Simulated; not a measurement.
# CsGe3Cl: one candidate of a structure search, part 2 of 3

Where does this trial cell of CsGe3Cl go when cell and atoms are let free?

DFT PBE, scalar-relativistic, plane waves, PAW. Earlier steps stand in the parts before.

**4. Full relaxation**

The end of the coarse run is made exact in the group found at a tolerance of 0.06 Å and reduced to its primitive cell.

File input.yaml:

```yaml
crystal:
  lattice:
    - [5.7780814173, 0.0, 0.0]
    - [0.0, 5.7780814173, 0.0]
    - [0.0, 0.0, 5.7780814173]
  atoms:
    - { symbol: Cs, position: [0.5, 0.5, 0.5] }
    - { symbol: Ge, position: [0.0, 0.5, 0.5] }
    - { symbol: Ge, position: [0.5, 0.0, 0.5] }
    - { symbol: Ge, position: [0.5, 0.5, 0.0] }
    - { symbol: Cl, position: [0.0, 0.0, 0.0] }
basis:
  ecutwfc: 420
kpoints:
  mp_grid: { grid: [8, 8, 8] }
hamiltonian:
  xc: pbe
scf:
  occupations: { method: gaussian, width: 0.1 }
output:
  forces: true
  stress: true
  eigenvalues: true
  write_density: true
  write_potential: true
  elf: true
  volumetric_format: npy
relax:
  adjacent_minimum: "off"
  f_tol: 0.01
  max_steps: 80
  cell: { stress_tol: 0.05 }
```

Run with:

```sh
$ dft run input.yaml --threads 1 --pin off --max-ram 2048MiB --backend cpu --events-out ev --progress --plain --runs-dir out
```

Output:

```text
Warning: RAYON_NUM_THREADS=1 ignored (pool sized by the plan → 1); use --threads N
Engine: dft, x86_64-unknown-linux-gnu
Pseudopotentials: kind: paw
Pseudopotential: Cs, paw, valence charge 9, recommended cutoff 420 eV (normal), Cs.paw
Pseudopotential: Ge, paw, valence charge 14, recommended cutoff 420 eV (normal), Ge.paw
Pseudopotential: Cl, paw, valence charge 7, recommended cutoff 420 eV (normal), Cl.paw
Functional definition: PBE
  parameter kappa = 0.804
  parameter beta = 0.06672455060314922
  exchange = pbe_x(kappa = kappa, mu = beta*pi^2/3)
  correlation = pbe_c(beta = beta)
Crystal: 5 atoms, lattice volume = 192.908 Å³
Basis set: ecut = 420 eV, 3791 PW (Γ), exchange–correlation on 80×80×80 points (8 copies of the dense FFT grid, shifted against one another)
Bands: 35, of which v1, the nominal top of the filled ones, is band 29 counted from 1 (28 counted from 0)
Symmetry: 48 space group operations
Space group: Pm-3m (ITA 221), of the structure as read, at distance tolerance 5.8e-5 Å
k-points: 35 of 512
Non-local potential: Cs, projectors of the file, l = 0: 3, l = 1: 2, l = 2: 2, l = 3: 2
Non-local potential: Ge, projectors of the file, l = 0: 2, l = 1: 2, l = 2: 3, l = 3: 1
Non-local potential: Cl, projectors of the file, l = 0: 2, l = 1: 2, l = 2: 2
PAW form: soft (Blöchl's): semilocal exchange-correlation on the pseudo side does not see the compensation charge
PAW one-centre angular grid: Cs, 194 points (default); XC on 64 Gauss nodes
PAW one-centre angular grid: Ge, 590 points (default); XC on 64 Gauss nodes
PAW one-centre angular grid: Cl, 110 points (default); XC on 64 Gauss nodes
Initial density: superposition of atomic densities (neutral atoms: chi_scale 0, normalization atom), corrected by the library's trained network
Initial wavefunctions: pseudopotential atomic-orbital guess
Functional: x = pbe(κ = 0.804, μ = 0.2195149727645171), c = pbe(β = 0.06672455060314922)
SCF iter   1: F=—  HF=-19627.365619 eV  |F-HF|=—  |Δ(HF+E_count)|=         —  Δρ=9.50e-3  dr2=5.96e-1  ethr=1.77e-3  ⟨swp⟩=7.3  Hψ=5307  notcnv=0
preconditioner: auto → LDOS  [metal: Δε(μ)=0.041 eV  Ē_g=6.639 eV  σ=0.100 eV  W_gap=0.22  n_scr=32 (ndim 8)  ℏωp=13.6 eV  f_vac=0.041  D(μ)=6.20/eV (n_scr^D=32)  β→1.0]
SCF iter   2: F=—  HF=-19627.150498 eV  |F-HF|=—  |Δ(HF+E_count)|=   2.15e-1  Δρ=4.02e-3  dr2=7.45e-2  ethr=1.03e-3  ⟨swp⟩=2.7  Hψ=2046  notcnv=0  defer=27
SCF iter   3: F=—  HF=-19627.141064 eV  |F-HF|=—  |Δ(HF+E_count)|=   9.43e-3  Δρ=1.39e-3  dr2=8.82e-3  ethr=1.28e-4  ⟨swp⟩=2.0  Hψ=1503  notcnv=0  defer=27
SCF iter   4: F=—  HF=-19627.142248 eV  |F-HF|=—  |Δ(HF+E_count)|=   1.18e-3  Δρ=1.00e-3  dr2=1.45e-3  ethr=1.52e-5  ⟨swp⟩=2.0  Hψ=2203  notcnv=0  defer=27
SCF iter   5: F=—  HF=-19627.140799 eV  |F-HF|=—  |Δ(HF+E_count)|=   1.45e-3  Δρ=2.91e-4  dr2=1.19e-4  ethr=2.49e-6  ⟨swp⟩=2.0  Hψ=2203  notcnv=0  defer=27
SCF iter   6: F=—  HF=-19627.140955 eV  |F-HF|=—  |Δ(HF+E_count)|=   1.56e-4  Δρ=8.76e-5  dr2=1.94e-5  ethr=2.05e-7  ⟨swp⟩=2.0  Hψ=2214  notcnv=0  defer=27
SCF iter   7: F=—  HF=-19627.141095 eV  |F-HF|=—  |Δ(HF+E_count)|=   1.40e-4  Δρ=3.16e-5  dr2=4.42e-6  ethr=3.35e-8  ⟨swp⟩=3.0  Hψ=2550  notcnv=0  defer=27
SCF iter   8: F=—  HF=-19627.141094 eV  |F-HF|=—  |Δ(HF+E_count)|=   2.31e-7  Δρ=8.81e-6  dr2=4.41e-7  ethr=7.63e-9  ⟨swp⟩=1.9  Hψ=1292  notcnv=0  defer=27
SCF iter   9: F=-19627.141094 eV  HF=-19627.141094 eV  |F-HF|=4.23e-8  |Δ(HF+E_count)|=   3.63e-9  Δρ=3.44e-6  dr2=6.11e-8  ethr=1.72e-10  ⟨swp⟩=11.4  Hψ=8453  notcnv=0
SCF 1 converged in 9 iterations: F = -19627.141094 eV  dr2 = 6.11e-8
relax step   1: F+E_penalty+E_count = -19627.14109433 eV  Δ(F+E_penalty+E_count) = +0.000e0 eV  max|allowed force component| = 7.317e-29 eV/Å  Δτ_max = 0.0000 Å  P = +1.572 GPa  Ω = 192.908 Å³  (9 SCF iters, dr2 threshold 1.00e-7 eV, accepted)
Crystal: 5 atoms, lattice volume = 200.989 Å³
Basis set: ecut = 420 eV, 3887 PW (Γ), exchange–correlation on 80×80×80 points (8 copies of the dense FFT grid, shifted against one another)
Initial density: handed on by an earlier stage of this run
Initial wavefunctions: those handed on with the density
iter 1 solved again at ethr=8.65e-5 eV; its pass at ethr=3.10e-3 eV (dr2=5.02e-2 eV) is discarded
SCF iter   1: F=—  HF=-19627.212086 eV  |F-HF|=—  |Δ(HF+E_count)|=         —  Δρ=2.60e-3  dr2=5.07e-2  ethr=8.65e-5  ⟨swp⟩=1.0  Hψ=5877  notcnv=0
preconditioner: auto → LDOS  [metal: Δε(μ)=0.022 eV  Ē_g=6.463 eV  σ=0.100 eV  W_gap=0.12  n_scr=32 (ndim 8)  ℏωp=13.4 eV  f_vac=0.053  D(μ)=7.22/eV (n_scr^D=56)  β→1.0]
SCF iter   2: F=—  HF=-19627.202774 eV  |F-HF|=—  |Δ(HF+E_count)|=   9.31e-3  Δρ=8.94e-4  dr2=6.50e-3  ethr=8.65e-5  ⟨swp⟩=1.5  Hψ=1259  notcnv=0
SCF iter   3: F=—  HF=-19627.201854 eV  |F-HF|=—  |Δ(HF+E_count)|=   9.19e-4  Δρ=2.33e-4  dr2=2.51e-4  ethr=1.12e-5  ⟨swp⟩=1.9  Hψ=1301  notcnv=0
SCF iter   4: F=—  HF=-19627.202005 eV  |F-HF|=—  |Δ(HF+E_count)|=   1.51e-4  Δρ=1.31e-4  dr2=3.28e-5  ethr=4.33e-7  ⟨swp⟩=2.0  Hψ=2245  notcnv=0
SCF iter   5: F=—  HF=-19627.201992 eV  |F-HF|=—  |Δ(HF+E_count)|=   1.34e-5  Δρ=4.70e-5  dr2=6.66e-6  ethr=5.66e-8  ⟨swp⟩=2.0  Hψ=2231  notcnv=0
SCF iter   6: F=-19627.201994 eV  HF=-19627.201994 eV  |F-HF|=1.57e-7  |Δ(HF+E_count)|=   2.45e-6  Δρ=1.13e-5  dr2=3.91e-7  ethr=8.62e-10  ⟨swp⟩=7.3  Hψ=8508  notcnv=0
SCF 2 converged in 6 iterations: F = -19627.201994 eV  dr2 = 3.91e-7
relax step   2: F+E_penalty+E_count = -19627.20199423 eV  Δ(F+E_penalty+E_count) = -6.090e-2 eV  max|allowed force component| = 2.126e-29 eV/Å  Δτ_max = 0.0000 Å  P = +0.879 GPa  Ω = 200.989 Å³  energy of the carried Pulay correction = -4.070e-4 eV  (6 SCF iters, dr2 threshold 5.00e-7 eV, accepted)
Crystal: 5 atoms, lattice volume = 212.255 Å³
Basis set: ecut = 420 eV, 4139 PW (Γ), exchange–correlation on 80×80×80 points (8 copies of the dense FFT grid, shifted against one another)
iter 1 solved again at ethr=1.48e-4 eV; its pass at ethr=3.10e-3 eV (dr2=8.58e-2 eV) is discarded
SCF iter   1: F=—  HF=-19627.253492 eV  |F-HF|=—  |Δ(HF+E_count)|=         —  Δρ=3.30e-3  dr2=8.66e-2  ethr=1.48e-4  ⟨swp⟩=1.0  Hψ=5921  notcnv=0
preconditioner: auto → LDOS  [metal: Δε(μ)=0.022 eV  Ē_g=6.335 eV  σ=0.100 eV  W_gap=0.12  n_scr=32 (ndim 8)  ℏωp=13.0 eV  f_vac=0.068  D(μ)=6.77/eV (n_scr^D=56)  β→1.0]
SCF iter   2: F=—  HF=-19627.236619 eV  |F-HF|=—  |Δ(HF+E_count)|=   1.69e-2  Δρ=1.10e-3  dr2=1.11e-2  ethr=1.48e-4  ⟨swp⟩=1.6  Hψ=1269  notcnv=0
SCF iter   3: F=—  HF=-19627.234946 eV  |F-HF|=—  |Δ(HF+E_count)|=   1.67e-3  Δρ=3.35e-4  dr2=5.04e-4  ethr=1.91e-5  ⟨swp⟩=1.9  Hψ=1330  notcnv=0
SCF iter   4: F=—  HF=-19627.234951 eV  |F-HF|=—  |Δ(HF+E_count)|=   5.17e-6  Δρ=2.11e-4  dr2=8.80e-5  ethr=8.70e-7  ⟨swp⟩=2.0  Hψ=2401  notcnv=0
SCF iter   5: F=—  HF=-19627.235011 eV  |F-HF|=—  |Δ(HF+E_count)|=   5.97e-5  Δρ=6.39e-5  dr2=1.78e-5  ethr=1.52e-7  ⟨swp⟩=2.0  Hψ=2218  notcnv=0
SCF iter   6: F=—  HF=-19627.235019 eV  |F-HF|=—  |Δ(HF+E_count)|=   7.94e-6  Δρ=1.54e-5  dr2=7.42e-7  ethr=3.08e-8  ⟨swp⟩=2.2  Hψ=1837  notcnv=0
SCF iter   7: F=-19627.235019 eV  HF=-19627.235019 eV  |F-HF|=2.04e-8  |Δ(HF+E_count)|=   6.40e-7  Δρ=3.24e-6  dr2=4.84e-8  ethr=8.62e-10  ⟨swp⟩=10.7  Hψ=8605  notcnv=0
SCF 3 converged in 7 iterations: F = -19627.235019 eV  dr2 = 4.84e-8
relax step   3: F+E_penalty+E_count = -19627.23501937 eV  Δ(F+E_penalty+E_count) = -3.303e-2 eV  max|allowed force component| = 1.028e-29 eV/Å  Δτ_max = 0.0000 Å  P = +0.114 GPa  Ω = 212.255 Å³  energy of the carried Pulay correction = -9.474e-4 eV  (7 SCF iters, dr2 threshold 5.00e-7 eV, accepted)
Crystal: 5 atoms, lattice volume = 214.038 Å³
iter 1 solved again at ethr=3.77e-6 eV; its pass at ethr=3.10e-3 eV (dr2=2.19e-3 eV) is discarded
SCF iter   1: F=—  HF=-19627.235972 eV  |F-HF|=—  |Δ(HF+E_count)|=         —  Δρ=5.15e-4  dr2=2.13e-3  ethr=3.77e-6  ⟨swp⟩=2.8  Hψ=5814  notcnv=0
preconditioner: auto → LDOS  [metal: Δε(μ)=0.009 eV  Ē_g=6.261 eV  σ=0.100 eV  W_gap=0.05  n_scr=32 (ndim 8)  ℏωp=12.9 eV  f_vac=0.064  D(μ)=6.61/eV (n_scr^D=56)  β→1.0]
SCF iter   2: F=—  HF=-19627.235601 eV  |F-HF|=—  |Δ(HF+E_count)|=   3.71e-4  Δρ=2.00e-4  dr2=3.65e-4  ethr=3.67e-6  ⟨swp⟩=1.1  Hψ=1239  notcnv=0
SCF iter   3: F=—  HF=-19627.235551 eV  |F-HF|=—  |Δ(HF+E_count)|=   5.00e-5  Δρ=9.63e-5  dr2=3.08e-5  ethr=6.29e-7  ⟨swp⟩=2.7  Hψ=2161  notcnv=0
SCF iter   4: F=—  HF=-19627.235636 eV  |F-HF|=—  |Δ(HF+E_count)|=   8.49e-5  Δρ=4.01e-5  dr2=2.56e-6  ethr=5.31e-8  ⟨swp⟩=2.0  Hψ=2232  notcnv=0
SCF iter   5: F=—  HF=-19627.235635 eV  |F-HF|=—  |Δ(HF+E_count)|=   1.15e-6  Δρ=9.04e-6  dr2=2.79e-7  ethr=4.41e-9  ⟨swp⟩=2.0  Hψ=2247  notcnv=0
SCF iter   6: F=-19627.235635 eV  HF=-19627.235635 eV  |F-HF|=1.46e-8  |Δ(HF+E_count)|=   3.51e-7  Δρ=2.32e-6  dr2=1.97e-8  ethr=5.58e-11  ⟨swp⟩=8.9  Hψ=7416  notcnv=0
SCF 4 converged in 6 iterations: F = -19627.235635 eV  dr2 = 1.97e-8
relax step   4: F+E_penalty+E_count = -19627.23563507 eV  Δ(F+E_penalty+E_count) = -6.157e-4 eV  max|allowed force component| = 8.455e-29 eV/Å  Δτ_max = 0.0000 Å  P = +0.013 GPa  Ω = 214.038 Å³  energy of the carried Pulay correction = -1.030e-3 eV  (6 SCF iters, dr2 threshold 3.23e-8 eV, accepted)
Initial wavefunctions: pseudopotential atomic-orbital guess (no wavefunctions were taken with the density)
iter 1 solved again at ethr=1.66e-6 eV; its pass at ethr=3.10e-3 eV (dr2=9.63e-4 eV) is discarded
SCF iter   1: F=—  HF=-19627.095107 eV  |F-HF|=—  |Δ(HF+E_count)|=         —  Δρ=1.30e-3  dr2=7.14e-4  ethr=1.66e-6  ⟨swp⟩=3.1  Hψ=7721  notcnv=0
preconditioner: auto → LDOS  [metal: Δε(μ)=0.013 eV  Ē_g=6.256 eV  σ=0.100 eV  W_gap=0.07  n_scr=32 (ndim 8)  ℏωp=12.9 eV  f_vac=0.064  D(μ)=6.61/eV (n_scr^D=56)  β→1.0]
SCF iter   2: F=—  HF=-19627.237021 eV  |F-HF|=—  |Δ(HF+E_count)|=   1.42e-1  Δρ=2.78e-4  dr2=3.41e-4  ethr=1.23e-6  ⟨swp⟩=2.8  Hψ=1795  notcnv=0
SCF iter   3: F=—  HF=-19627.236275 eV  |F-HF|=—  |Δ(HF+E_count)|=   7.46e-4  Δρ=1.63e-4  dr2=9.47e-5  ethr=5.87e-7  ⟨swp⟩=2.3  Hψ=1657  notcnv=0
SCF iter   4: F=—  HF=-19627.237003 eV  |F-HF|=—  |Δ(HF+E_count)|=   7.28e-4  Δρ=8.67e-5  dr2=3.38e-5  ethr=1.63e-7  ⟨swp⟩=2.7  Hψ=2041  notcnv=0
SCF iter   5: F=—  HF=-19627.237056 eV  |F-HF|=—  |Δ(HF+E_count)|=   5.33e-5  Δρ=3.03e-5  dr2=3.59e-6  ethr=5.83e-8  ⟨swp⟩=3.0  Hψ=2394  notcnv=0
SCF iter   6: F=—  HF=-19627.237080 eV  |F-HF|=—  |Δ(HF+E_count)|=   2.38e-5  Δρ=5.17e-6  dr2=1.42e-7  ethr=6.19e-9  ⟨swp⟩=2.0  Hψ=1673  notcnv=0
SCF iter   7: F=—  HF=-19627.237080 eV  |F-HF|=—  |Δ(HF+E_count)|=   1.31e-7  Δρ=3.37e-7  dr2=3.19e-10  ethr=2.45e-10  ⟨swp⟩=2.0  Hψ=1683  notcnv=0
SCF iter   8: F=—  HF=-19627.237080 eV  |F-HF|=—  |Δ(HF+E_count)|=  7.71e-10  Δρ=1.61e-7  dr2=1.18e-10  ethr=1.00e-12  ⟨swp⟩=6.8  Hψ=5950  notcnv=0
SCF iter   9: F=-19627.237080 eV  HF=-19627.237080 eV  |F-HF|=7.28e-12  |Δ(HF+E_count)|=  1.09e-11  Δρ=4.20e-8  dr2=9.22e-12  ethr=1.00e-12  ⟨swp⟩=5.8  Hψ=4803  notcnv=0
SCF 5 converged in 9 iterations: F = -19627.237080 eV  dr2 = 9.22e-12
relax step   5: F+E_penalty+E_count = -19627.23708012 eV  Δ(F+E_penalty+E_count) = -1.445e-3 eV  max|allowed force component| = 8.086e-29 eV/Å  Δτ_max = 0.0000 Å  P = +0.024 GPa  Ω = 214.038 Å³  stress off target by 2.44e-2 GPa  SCF on the basis re-selected at this cell (its energy is not comparable with the rows above)  (9 SCF iters)
basis re-selected at this cell: Δ(F+E_penalty+E_count) = -1.445e-3 eV, ΔP = +0.012 GPa vs the last step (what re-selecting the basis moved, of the pressure what is left beyond the Pulay correction that the steps carried, after the strain that the cell walked since its last selection, with what the two solves' SCF thresholds leave and, on support functions, any second-order correction that the steps lacked; it is no measure of the basis error at this ecutwfc). This SCF's stress stands 2.44e-2 GPa from its target on what of the cell is left free (relax.cell.stress_tol is 5.00e-2 GPa) and its largest allowed force component is 8.09e-29 eV/Å (relax.f_tol is 1.00e-2 eV/Å): within both
SCF converged after 9 iterations
Free energy (F): -19627.237080 eV
Harris-Foulkes:  -19627.237080 eV  (|F-HF|=7.28e-12)
Internal energy: -19627.203705 eV  (E = F + TS)
E sigma→0 (E₀):  -19627.220393 eV
Entropy (-TS):   -0.033375 eV (-6.675 meV/atom)
Fermi energy:    2.600287 eV
--- Per-component energies (eV) ---
  E_band       = -786.853011
  E_kinetic    = 626.090866
  E_local      = -9415.388302  (includes V_loc(G=0)·N_el)
  E_nonlocal   = 1298.816856
  E_hartree    = 4029.897475
  E_xc         = -500.367879
  E_vxc        = -431.121200  (∫ρ·V_xc dr)
  E_paw        = -11768.532918  (= ΣΔE_a)
  E_vpaw       = -925.047226  (= ΣTr[D̂ρ^β])
  E_aug_tail   = 0.001051  (compensation charges beyond the density's cutoff)
  E_ewald      = -3897.720854
  E_smearing   = -0.033375  (= −TS)
  E_closure    = 0.000000  (closes the sum)
  Σ components = -19627.237080   (vs F -19627.237080, Δ=0.00e0)
--- Forces (eV/Å), atoms counted from 1 ---
  atom   1  Cs     0.00000000     0.00000000     0.00000000
  atom   2  Ge     0.00000000     0.00000000     0.00000000
  atom   3  Ge    -0.00000000    -0.00000000     0.00000000
  atom   4  Ge    -0.00000000    -0.00000000     0.00000000
  atom   5  Cl    -0.00000000     0.00000000    -0.00000000
  max |Σ_I F_I| component: 1.56e-28 eV/Å
--- Stress (GPa, compression-positive) ---
        0.024426      -0.000000       0.000000
       -0.000000       0.024426       0.000000
        0.000000       0.000000       0.024426
  P = ⅓ Tr σ = 0.0244 GPa (0.244 kbar)
--- Band table (eV; the first three rows and the last of 35) ---
  k-point 0: bands = ["-22.6186", "-22.6186", "-22.6173", "-22.6173", "-22.6173", "-22.6170", "-22.6010", "-22.5871", "-22.5871", "-22.5871", "-22.5833", "-22.5833", "-22.5833", "-22.5820", "-22.5820", "-19.3622", "-10.4462", "-6.7722", "-6.7722", "-6.7722", "-5.4158", "-5.0583", "-5.0583", "1.0994", "1.0994", "1.0994", "3.1534", "3.1534", "3.1534", "3.3791", "3.3791", "3.3791", "4.8770", "4.8770", "4.8770"]
  k-point 1: bands = ["-22.6186", "-22.6185", "-22.6173", "-22.6173", "-22.6173", "-22.6170", "-22.6001", "-22.5871", "-22.5869", "-22.5869", "-22.5835", "-22.5835", "-22.5833", "-22.5822", "-22.5820", "-19.3628", "-10.4458", "-6.9404", "-6.7702", "-6.7702", "-5.3509", "-5.0566", "-4.8452", "1.1054", "1.1054", "1.1181", "3.0510", "3.1128", "3.1128", "3.2959", "3.2959", "3.3258", "4.3704", "4.8444", "4.8444"]
  k-point 2: bands = ["-22.6186", "-22.6184", "-22.6173", "-22.6173", "-22.6173", "-22.6172", "-22.5980", "-22.5871", "-22.5865", "-22.5865", "-22.5839", "-22.5839", "-22.5833", "-22.5829", "-22.5820", "-19.3645", "-10.4450", "-7.2284", "-6.7655", "-6.7655", "-5.3178", "-5.0525", "-4.2951", "1.1194", "1.1194", "1.1682", "2.7826", "2.9851", "2.9851", "3.1635", "3.1635", "3.2058", "3.4076", "4.8046", "4.8046"]
  k-point 34: bands = ["-22.6181", "-22.6181", "-22.6181", "-22.6178", "-22.6170", "-22.6170", "-22.5866", "-22.5866", "-22.5866", "-22.5848", "-22.5848", "-22.5848", "-22.5833", "-22.5833", "-22.5833", "-19.3764", "-10.4387", "-7.4892", "-7.4892", "-7.4892", "-3.4728", "-3.4728", "-3.4728", "0.6038", "0.6038", "0.6038", "1.6799", "2.1155", "2.1155", "2.2722", "2.2722", "2.2722", "4.4430", "4.4430", "4.4430"]
--- Relaxed structure (4 steps of the walk, 4 accepted, 1 SCFs on fresh bases) ---
  F+E_penalty+E_count = -19627.23708012 eV   max|allowed force component| = 8.086e-29 eV/Å   (the final SCF, on the basis selected at the relaxed cell)
  cell:  # Å, volume = 214.0381 Å³
    - [5.981778684585727, 5.143837893134242e-33, 1.79753461476142e-33]
    - [5.143837893134242e-33, 5.981778684585727, 5.456801509097168e-34]
    - [1.79753461476142e-33, 5.456801509097168e-34, 5.981778684585727]
  atoms:
    - { symbol: Cs, position: [0.49999999999999994, 0.49999999999999994, 0.49999999999999994] }
    - { symbol: Ge, position: [-8.471794681961992e-36, 0.49999999999999994, 0.49999999999999994] }
    - { symbol: Ge, position: [0.49999999999999994, 4.7046236862208575e-36, 0.49999999999999994] }
    - { symbol: Ge, position: [0.49999999999999994, 0.49999999999999994, -8.680117501311837e-37] }
    - { symbol: Cl, position: [5.5552752100526184e-37, -3.107482065471858e-36, -1.7360235005215672e-37] }
```

Run time: 39 s. Hardware: 1 thread of Intel Xeon 6975P-C (Granite Rapids), shared host; peak memory 0.72 GiB.

Relaxation path:

| step | energy from step 1 (eV/cell) | largest force component (eV/Å) | pressure (GPa) | volume (Å³) |
| --- | --- | --- | --- | --- |
| 1 | 0.0000 | 0.0000 | 1.57 | 192.91 |
| 2 | -0.0609 | 0.0000 | 0.88 | 200.99 |
| 3 | -0.0939 | 0.0000 | 0.11 | 212.26 |
| 4 | -0.0945 | 0.0000 | 0.01 | 214.04 |
| 5 | -0.0960 | 0.0000 | 0.02 | 214.04 |

Step 1 is the start. Step 5 repeats the geometry before it on a plane-wave basis chosen anew for that cell, so its energy need not be comparable with the rows above.

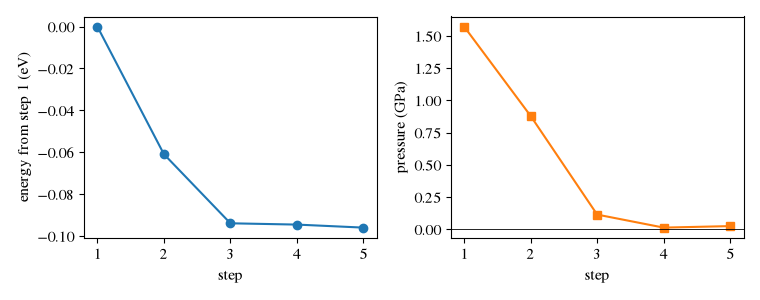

Energy and pressure along the relaxation.

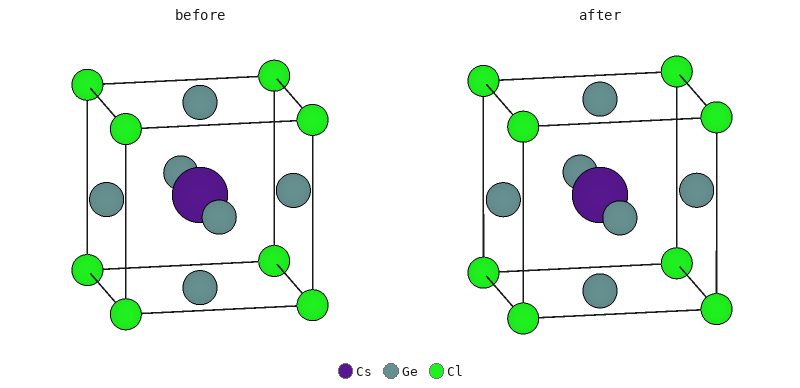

The structure before (left) and after (right) the relaxation, drawn at the same scale.

|  | before | after | change |
| --- | --- | --- | --- |
| a (Å) | 5.778 | 5.982 | +3.5 % |
| b (Å) | 5.778 | 5.982 | +3.5 % |
| c (Å) | 5.778 | 5.982 | +3.5 % |
| volume (Å³/atom) | 38.58 | 42.81 | +11.0 % |
| shortest distance (Å) | 2.889 | 2.991 | +3.5 % |
| space group (0.01 Å) | Pm-3m | Pm-3m | same |

Forces and stress were held to the start's 48 operations: a distortion of lower symmetry was not tested.

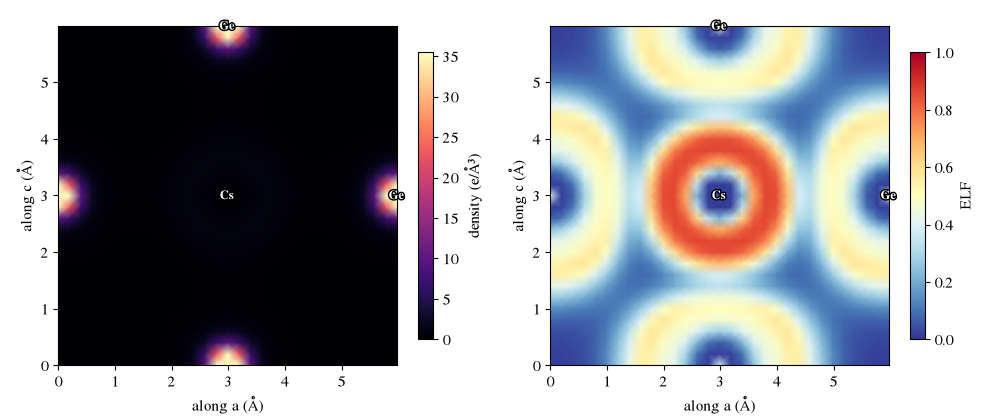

Density (left) and ELF (right) in a lattice plane of the grid's cell (edges 5.98 and 5.98 Å, at 0.500 of the third edge), which holds Cs and Ge. Only atoms in the plane are labelled; the density scale stops at 35.47 e/Å³. Both are smooth fields of the valence electrons: close to the nuclei they are not physical.

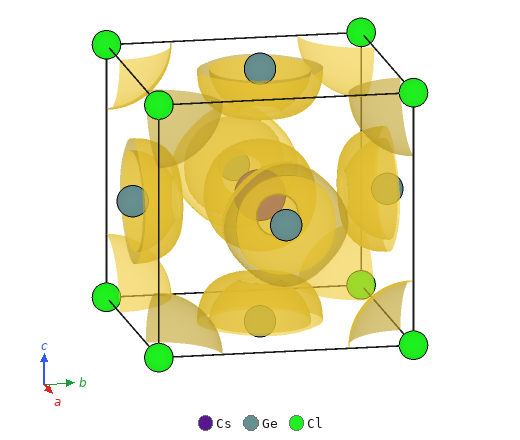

Surface of ELF = 0.52, drawn in one cell.

Maxima of ELF outside the ion cores: 0.87 in the shell around Cl, 0.8 Å from Cl; 0.58 beside Ge, off the lines to its neighbours, 1.3 Å from Ge.

(Part 2 of 3 ends here.)
